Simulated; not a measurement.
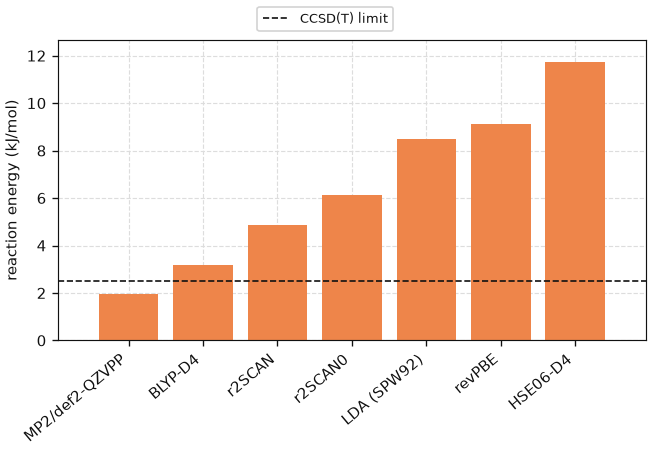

Electronic reaction energy of C₂H₆GeOS (C[O][Ge][S]C) [singlet] + CH₄O (CO) → C₂H₆GeO₂ (C[O][Ge][O]C) [singlet] + CH₄S (CS) (SMILES in brackets) at several levels (functionals in def2-TZVPP unless a basis is named), isolated molecules at PBE0-D4 triple-zeta geometries, minima by their frequencies, no zero-point or thermal terms. The line is frozen-core CCSD(T) at the basis limit (MP2 extrapolated from triple and quadruple zeta, plus CCSD(T) less MP2 in a smaller set). No dispersion term is added to r2SCAN, r2SCAN0 and revPBE. The distance of MP2/def2-QZVPP to the limit includes basis error.

What do zero-point energy and temperature add?

Zero-point change −7.0 kJ/mol; at 298.15 K and 1 bar the CCSD(T) limit plus thermal terms gives an enthalpy of reaction of −5.0 and a free energy of −6.4 kJ/mol (harmonic PBE0-D4 modes, ideal gas).

Give the values.

```csv
level,kJ/mol,less CCSD(T) limit
MP2/def2-QZVPP,2.0,−0.6
BLYP-D4,3.2,0.7
r2SCAN,4.9,2.3
r2SCAN0,6.1,3.6
LDA (SPW92),8.5,6.0
revPBE,9.1,6.6
HSE06-D4,11.7,9.2
CCSD(T) limit,2.5,0.0
```

Caveats: no scalar relativity up to krypton; outer-core shells are correlated without core-valence functions, which makes the correlated values less sure; one conformer of each flexible molecule.
